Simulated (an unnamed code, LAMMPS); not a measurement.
# A frame of liquid 96GeO2-4CaO (mol %) from 2500 K, run at 300 K (71 atoms): a short ab initio trajectory, part 3 of 3

Aim: follow a frame of liquid 96GeO2-4CaO (mol %) from 2500 K, run at 300 K (71 atoms) for a short time with forces from DFT, then look at structure and electrons in the last frame.

unnamed code; Kohn-Sham DFT, LDA, PAW (set soft_2), plane waves.

The cell: 23 Ge, 1 Ca and 47 O. The starting topology of bonds comes from the classical model. The cell was made at 2500 K but the dynamics is set to 300 K: the trajectory isn't one at 2500 K. The Brillouin zone is sampled at Γ only, in a cell whose shortest periodic width is 10 Å.

So far, density (g/cm³): step 4 (local order late in the run) 3.67.

### Step 5. Single point at the last frame

The last frame is solved once more, with the analyses that the dynamics left out.

input.yaml

```yaml
crystal:
  lattice:
    - [10.367, 0.0, 0.0]
    - [0.0, 10.367, 0.0]
    - [0.0, 0.0, 10.367]
  atoms:
    - { symbol: Ge, position: [0.60138, 0.66912, 0.60418] }
    - { symbol: Ge, position: [0.49319, 0.53364, 0.35199] }
    - { symbol: Ge, position: [0.08969, 0.18692, 0.01674] }
    - { symbol: Ge, position: [0.78557, 0.07634, 0.40908] }
    - { symbol: Ge, position: [0.53285, 0.11832, 0.21749] }
    - { symbol: Ge, position: [0.01715, 0.80645, 0.77063] }
    - { symbol: Ge, position: [0.29667, 0.41887, 0.93464] }
    - { symbol: Ge, position: [0.43568, 0.396, 0.63044] }
    - { symbol: Ge, position: [0.17442, 0.70584, 0.03624] }
    - { symbol: Ge, position: [0.43599, 0.90752, 0.69766] }
    - { symbol: Ge, position: [0.9409, 0.59745, 0.17598] }
    - { symbol: Ge, position: [0.34133, 0.97147, 0.0012] }
    - { symbol: Ge, position: [0.57778, 0.38277, 0.08504] }
    - { symbol: Ge, position: [0.83759, 0.0114, 0.91267] }
    - { symbol: Ge, position: [0.26312, 0.92447, 0.44512] }
    - { symbol: Ge, position: [0.64328, 0.15081, 0.69034] }
    - { symbol: Ge, position: [0.42214, 0.7854, 0.21516] }
    - { symbol: Ge, position: [0.72623, 0.77991, 0.08404] }
    - { symbol: Ge, position: [0.29446, 0.2425, 0.42825] }
    - { symbol: Ge, position: [0.90396, 0.57922, 0.59492] }
    - { symbol: Ge, position: [0.79491, 0.5379, 0.91474] }
    - { symbol: Ge, position: [0.01175, 0.31263, 0.31824] }
    - { symbol: Ge, position: [0.98994, 0.83895, 0.4687] }
    - { symbol: Ca, position: [0.07402, 0.41201, 0.73337] }
    - { symbol: O, position: [0.26393, 0.56645, 0.00248] }
    - { symbol: O, position: [0.76548, 0.93774, 0.04858] }
    - { symbol: O, position: [0.37942, 0.89872, 0.85729] }
    - { symbol: O, position: [0.96391, 0.4294, 0.56008] }
    - { symbol: O, position: [0.16782, 0.33706, 0.37971] }
    - { symbol: O, position: [0.46521, 0.01407, 0.09649] }
    - { symbol: O, position: [0.58153, 0.31053, 0.67885] }
    - { symbol: O, position: [0.59284, 0.64178, 0.42991] }
    - { symbol: O, position: [0.74778, 0.11, 0.56817] }
    - { symbol: O, position: [0.72077, 0.10247, 0.83641] }
    - { symbol: O, position: [0.15116, 0.33117, 0.93701] }
    - { symbol: O, position: [0.36975, 0.63725, 0.28063] }
    - { symbol: O, position: [0.49183, 0.56211, 0.64112] }
    - { symbol: O, position: [0.31709, 0.86352, 0.59917] }
    - { symbol: O, position: [0.63282, 0.22975, 0.13914] }
    - { symbol: O, position: [0.14031, 0.7946, 0.89583] }
    - { symbol: O, position: [0.13957, 0.83242, 0.38588] }
    - { symbol: O, position: [0.3866, 0.89593, 0.33404] }
    - { symbol: O, position: [0.72723, 0.69038, 0.94199] }
    - { symbol: O, position: [0.30241, 0.80885, 0.09298] }
    - { symbol: O, position: [0.8806, 0.87252, 0.84071] }
    - { symbol: O, position: [0.49794, 0.06199, 0.69339] }
    - { symbol: O, position: [0.86974, 0.22273, 0.35404] }
    - { symbol: O, position: [0.57687, 0.48719, 0.21886] }
    - { symbol: O, position: [0.9263, 0.68772, 0.46581] }
    - { symbol: O, position: [0.42174, 0.34281, 0.02] }
    - { symbol: O, position: [0.32071, 0.43006, 0.77033] }
    - { symbol: O, position: [0.41273, 0.20103, 0.30354] }
    - { symbol: O, position: [0.0654, 0.24964, 0.15923] }
    - { symbol: O, position: [0.58006, 0.82738, 0.65345] }
    - { symbol: O, position: [0.4249, 0.41092, 0.44907] }
    - { symbol: O, position: [0.672, 0.43091, 0.96007] }
    - { symbol: O, position: [0.87402, 0.46913, 0.7883] }
    - { symbol: O, position: [0.3251, 0.26606, 0.60359] }
    - { symbol: O, position: [0.21907, 0.08286, 0.44482] }
    - { symbol: O, position: [0.55948, 0.77417, 0.11785] }
    - { symbol: O, position: [0.00777, 0.89712, 0.62068] }
    - { symbol: O, position: [0.75761, 0.6362, 0.65434] }
    - { symbol: O, position: [0.65025, 0.0512, 0.31406] }
    - { symbol: O, position: [0.08813, 0.69053, 0.17257] }
    - { symbol: O, position: [0.96043, 0.11381, 0.94344] }
    - { symbol: O, position: [0.93283, 0.55511, 0.01797] }
    - { symbol: O, position: [0.94069, 0.47024, 0.27635] }
    - { symbol: O, position: [0.81889, 0.71773, 0.21441] }
    - { symbol: O, position: [0.2122, 0.0782, 0.01575] }
    - { symbol: O, position: [0.02926, 0.64583, 0.70945] }
    - { symbol: O, position: [0.88274, 0.94455, 0.38355] }
kpoints:
  mp_grid: { grid: [1, 1, 1] }
hamiltonian:
  xc: lda
scf:
  occupations: { method: fixed }
output:
  forces: true
  stress: true
  populations: true
  dos:
    method: { smearing: { sigma: 0.08 } }
    de: 0.1
    projected: { site_lists: { Ca: [Ca], Ge: [Ge], O: [O] } }
  eigenvalues: true
  write_density: true
  write_potential: true
  volumetric_format: npy
```

Command:

```
> dft run input.yaml --threads 4 --pin off --max-ram 8192MiB --backend cpu --events-out ev --progress --plain --runs-dir out
```

What it wrote:

```text
[...]
Crystal: 71 atoms, lattice volume = 1114.190 Å³
Basis set: ecut = 420 eV, 21879 PW (Γ)
Bands: 378, of which v1, the nominal top of the filled ones, is band 307 counted from 1 (306 counted from 0)
Symmetry: 1 space group operations
[...]
k-points: 1
[...]
SCF iter   1: F=—  HF=-124819.601278 eV  |F-HF|=—  |Δ(HF+E_count)|=         —  Δρ=1.42e-2  dr2=2.05e0  ethr=1.77e-3  ⟨swp⟩=5.0  Hψ=1235  notcnv=0  defer=68
[...]
SCF iter  11: F=-124819.004566 eV  HF=-124819.004566 eV  |F-HF|=1.29e-8  |Δ(HF+E_count)|=   2.11e-9  Δρ=7.60e-7  dr2=9.14e-9  ethr=1.63e-11  ⟨swp⟩=7.0  Hψ=2124  notcnv=0
SCF 1 converged in 11 iterations: F = -124819.004566 eV  dr2 = 9.14e-9
[...]
SCF converged after 11 iterations
Free energy (F): -124819.004566 eV
[...]
Internal energy: -124819.004566 eV  (E = F + TS)
E sigma→0 (E₀):  -124819.004566 eV
Fermi energy:    3.416894 eV
[...]
--- Forces (eV/Å), atoms counted from 1 ---
  atom   1  Ge     2.24138054     0.57752393    -2.41685515
  atom   2  Ge    -1.42373147     1.16226149     0.25919445
  atom   3  Ge     0.33652718     1.03411512    -1.13612315
  atom   4  Ge     1.02518030     1.71411664    -0.57924239
  atom   5  Ge    -0.56590235     1.21876129     0.17117276
  atom   6  Ge     0.42793948    -1.34171715    -0.95450273
  atom   7  Ge     1.36490297    -0.43389013     0.24347328
  atom   8  Ge     0.67656003    -0.17231224     1.19892830
  atom   9  Ge     0.85630581    -1.04669865    -1.52969134
  atom  10  Ge     2.55581282     1.28490264     1.14800573
  atom  11  Ge    -0.16321957     1.87849253     0.87140796
  atom  12  Ge    -1.54778495    -0.70642313    -0.57662255
  atom  13  Ge    -1.07593849    -0.97552663     0.64744386
  atom  14  Ge    -2.18851418     0.19555094     0.84854456
[...]
atom  70  O     -0.44203690     0.86098984     0.10029551
  atom  71  O      0.66043606    -0.55989216     0.49292220
  max |Σ_I F_I| component: 1.88e-4 eV/Å
--- Stress (GPa, compression-positive) ---
       -3.694284       1.341891       0.166448
        1.341891      -3.705939       0.467124
        0.166449       0.467124      -2.853994
  P = ⅓ Tr σ = -3.4181 GPa (-34.181 kbar)
--- Band table (eV) ---
[...]
--- Löwdin populations: 71 sites ---
  site symbol       q [e]
     0     Ge     12.4325
     1     Ge     12.4563
     2     Ge     12.3958
[...]
70      O      6.7034
  spilling = 0.005657 (of n_electrons = 614.000000)
```

Elapsed: 22 s, on 4 threads of Arm Neoverse V1, shared host; peak memory 1.4 GiB; 81 s of CPU time.

Read from the output:

| Quantity | Value |
| --- | --- |
| free energy | -124819.0046 eV |
| free energy per atom | -1758.0141 eV/atom |
| SCF cycles | 11 |
| pressure | -3.418 GPa |
| r.m.s. force component | 0.9658 eV/Å |
| longest force | 4.049 eV/Å |
| Fermi energy | 3.417 eV |
| gap (highest filled to lowest empty level) | 1.369 eV |
| spilling of the projection | 0.005657 |

Neighbours are counted within 2.17 Å (O-Ge), 2.83 Å (O-Ca), the cutoffs taken from the dynamics.

Length of the force by element and coordination:

| element | coordination | atoms | mean length of the force (eV/Å) | spread | least | most |
| --- | --- | --- | --- | --- | --- | --- |
| Ca | all | 1 | 0.312 | 0 | 0.312 | 0.312 |
| Ge | all | 23 | 1.83 | 0.647 | 0.718 | 3.35 |
| Ge | 4 | 22 | 1.85 | 0.654 | 0.718 | 3.35 |
| Ge | 5 | 1 | 1.39 | 0 | 1.39 | 1.39 |
| O | all | 47 | 1.27 | 0.874 | 0.215 | 4.05 |
| O | 2 | 43 | 1.26 | 0.886 | 0.215 | 4.05 |
| O | 3 | 4 | 1.36 | 0.719 | 0.498 | 2.43 |

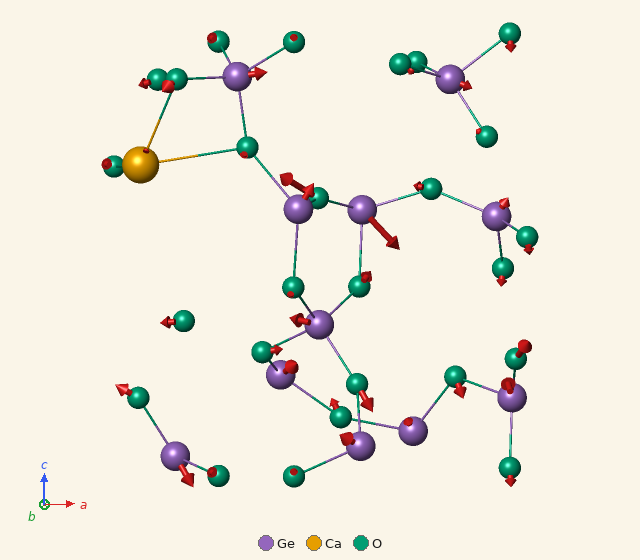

Forces as arrows; the longest in the cell is 4.05 eV/Å. Drawn is a slice 5 Å thick, seen along the normal of the ac plane. Bonds to atoms that aren't drawn are left out.

Löwdin charges by element and coordination (they lack the spilled electrons, 0.049 e an atom on average):

| element | coordination | atoms | mean charge (e) | spread | least | most |
| --- | --- | --- | --- | --- | --- | --- |
| Ca | all | 1 | 1.81 | 0 | 1.81 | 1.81 |
| Ge | all | 23 | 1.55 | 0.0341 | 1.47 | 1.61 |
| Ge | 4 | 22 | 1.55 | 0.0341 | 1.47 | 1.61 |
| Ge | 5 | 1 | 1.52 | 0 | 1.52 | 1.52 |
| O | all | 47 | -0.723 | 0.0381 | -0.869 | -0.666 |
| O | 2 | 43 | -0.720 | 0.0353 | -0.869 | -0.675 |
| O | 3 | 4 | -0.753 | 0.0516 | -0.797 | -0.666 |

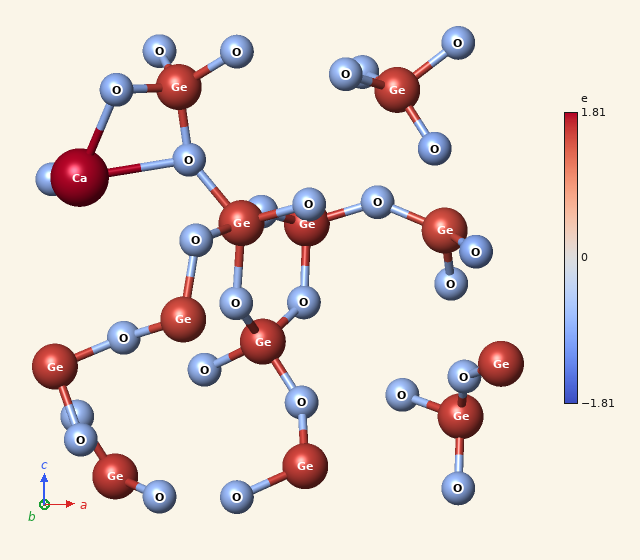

Atoms coloured by Löwdin charge. Drawn is a slice 5 Å thick, seen along the normal of the ac plane.

States in the cell by windows of 1 eV, zero at the Fermi level; the larger projections on atomic orbitals stand beside the total:

| from (eV) | to (eV) | total | O p | Ge p | Ge s |
| --- | --- | --- | --- | --- | --- |
| -10 | -9 | 10.0 | 5.6 | 0.5 | 3.0 |
| -9 | -8 | 10.4 | 6.1 | 0.9 | 2.5 |
| -8 | -7 | 11.7 | 7.4 | 1.4 | 2.0 |
| -7 | -6 | 18.7 | 13.3 | 4.0 | 0.8 |
| -6 | -5 | 29.0 | 21.5 | 6.5 | 0.3 |
| -5 | -4 | 19.2 | 14.8 | 2.7 | 0.3 |
| -4 | -3 | 39.0 | 33.0 | 3.3 | 0.4 |
| -3 | -2 | 66.4 | 61.7 | 2.2 | 0.3 |
| -2 | -1 | 59.0 | 56.9 | 0.8 | 0.1 |
| -1 | 0 | 9.6 | 9.1 | 0.2 | 0.0 |
| 0 | 1 | 0.9 | 0.8 | 0.0 | 0.0 |
| 1 | 2 | 2.0 | 0.4 | 0.1 | 1.0 |
| 2 | 3 | 3.9 | 1.1 | 0.5 | 1.7 |
| 3 | 4 | 10.7 | 2.6 | 1.6 | 4.4 |
| 4 | 5 | 10.9 | 2.7 | 2.3 | 3.8 |

The curve was stored every 0.10 eV, coarse against its broadening of 0.08 eV, so these counts are rough.

With fixed occupations the program's Fermi level is the highest filled level; weight inside the gap is the broadening of levels at its edges.

Between -26 and -10 eV lie 338 more states.

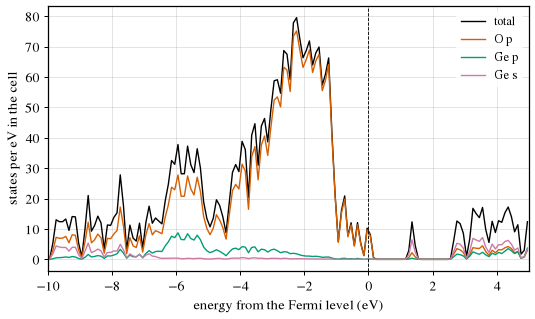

Total and projected density of states, with the broadening of the input.

The levels nearest the highest filled one (over half full), pooled over k-points and spins:

| level less the highest filled one (eV) | occupation |
| --- | --- |
| -1.03 | 2 |
| -0.784 | 2 |
| -0.775 | 2 |
| -0.558 | 2 |
| -0.324 | 2 |
| 0 | 2 |
| 1.37 | 0 |
| 2.74 | 0 |
| 2.90 | 0 |
| 3.23 | 0 |
| 3.34 | 0 |
| 3.50 | 0 |

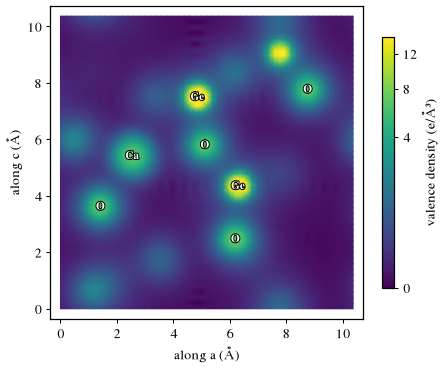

Valence density in the ac plane at fractional y = 0.412, with atoms of Ge and Ca and O within 0.2 Å of it. It is the smooth field of the valence electrons, not physical close to the nuclei. The map starts off the cell's origin, so that atoms lie inside it. The colour scale is stretched toward low values.

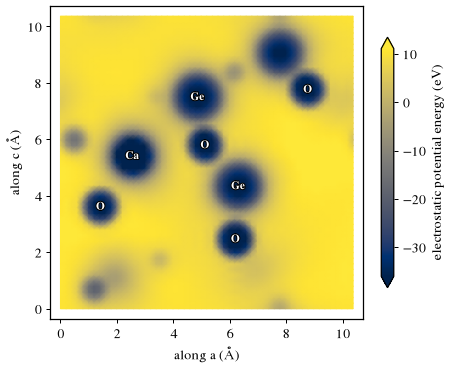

Electrostatic potential energy in the ac plane at fractional y = 0.412, with atoms of Ge and Ca and O within 0.2 Å of it. With pseudopotentials it is smooth inside the atoms' cores, unlike the true potential. The map starts off the cell's origin, so that atoms lie inside it.

Mean Löwdin charges: Ca +1.81, Ge +1.55, O -0.72 e (they miss 0.57 % of the electrons, so they add up to more than the cell's charge). The largest share in the top eV of filled states is O p (96 % of the projected weight), and in the lowest eV of empty states Ge s (53 % of the projected weight).

Local excerpt of 13 atoms (numbers count through the whole input) about O51, which has 3 bonded neighbours where the commonest count for O is 2; x, y, z are measured from there.

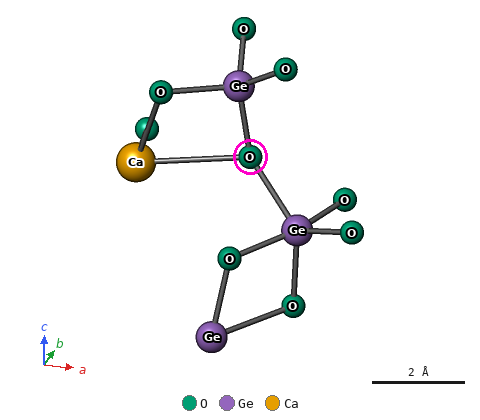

The atoms of the table, within 4.1 Å (arrows a, b, c point along x, y, z); some may hide others; the central atom is ringed.

| atom | x | y | z | distance (Å) | bonds | Löwdin charge (e) | Fx | Fy | Fz (eV/Å) |
| --- | --- | --- | --- | --- | --- | --- | --- | --- | --- |
| O51 | 0.00 | 0.00 | 0.00 | 0.00 | 3 | -0.78 | -0.13 | 0.32 | -0.36 |
| Ge7 | -0.25 | -0.12 | 1.70 | 1.73 | 4 | 1.53 | 1.36 | -0.43 | 0.24 |
| Ge8 | 1.19 | -0.35 | -1.45 | 1.91 | 5 | 1.52 | 0.68 | -0.17 | 1.20 |
| O58 | 0.05 | -1.70 | -1.73 | 2.43 | 2 | -0.70 | -0.74 | -0.43 | -2.23 |
| Ca24 | -2.56 | -0.19 | -0.38 | 2.59 | 5 | 1.81 | 0.11 | 0.14 | 0.25 |
| O37 | 1.77 | 1.37 | -1.34 | 2.61 | 2 | -0.74 | -2.62 | -2.56 | 1.74 |
| O35 | -1.76 | -1.03 | 1.73 | 2.67 | 3 | -0.80 | -0.83 | -1.15 | -0.54 |
| O25 | -0.59 | 1.41 | 2.41 | 2.85 | 2 | -0.73 | -0.36 | 0.82 | 0.17 |
| O50 | 1.05 | -0.90 | 2.59 | 2.94 | 2 | -0.73 | 0.02 | 0.41 | 0.14 |
| O31 | 2.70 | -1.24 | -0.95 | 3.12 | 2 | -0.72 | 0.27 | -0.25 | -0.03 |
| O55 | 1.08 | -0.20 | -3.33 | 3.51 | 2 | -0.69 | -0.08 | 0.26 | -0.27 |
| O70 | -3.02 | 2.24 | -0.63 | 3.81 | 3 | -0.77 | -0.44 | 0.86 | 0.10 |
| Ge19 | -0.27 | -1.94 | -3.55 | 4.05 | 4 | 1.49 | 2.02 | -1.63 | 1.23 |

The column of bonds counts only the pairs O-Ge within 2.17 Å, O-Ca within 2.83 Å; other neighbours, such as metal atoms beside each other in a compound, aren't counted, and periodic images can show an atom twice.

### Step 6. Outcome

* mean temperature, second half: 560.7 K
* temperature swing, second half: 103.9 K
* free energy per atom: -1758.0141 eV/atom
* pressure: -3.418 GPa
* r.m.s. force component: 0.9658 eV/Å
* gap (highest filled to lowest empty level): 1.369 eV
* wall time of the 2 DFT runs: 29 min

What this shows: Over the second half of 217 fs the temperature averages 561 K, falling from about 665 to 456 K (means over the first and last quarter of that half). The mean temperature of 561 K lies well off the 300 K of the input, so the thermostat hasn't yet brought the run to equilibrium. The count of bonds goes from 98 in the first frame to 98 in the last, by one set of cutoffs: 4 pairs passed out of them and 4 came within. The run spans 0.22 ps, too short for its means to be equilibrium values. With the cutoffs above, all Ca atoms have 5, 96 % of Ge atoms have 4 and 91 % of O atoms have 2 bonded neighbours. 94 % of the oxygens bridge two formers (Ge) and 4 % are non-bridging; 2 % join three.

Between filled and empty levels lie 1.37 eV (at Γ alone); a local or semilocal functional tends to put such gaps too low. In a disordered cell it changes from sample to sample and from frame to frame.

Caveats: The starting topology of bonds comes from the classical model; in DFT 4 of its 98 bonded pairs passed out of the cutoffs and 4 came within them. The pressure of -3.4 GPa is that of one thermal frame at a volume set beforehand, without the kinetic term.

[Logs are printed without paths, hosts, clocks, repeated set-up lines and the standing remarks that a program may print on its own settings, such as how far it seeks lower states.]

[Hosts, paths, dates, database ids (printed as entryN), source tags and the programs' standing remarks are cut or masked in the printed files.]
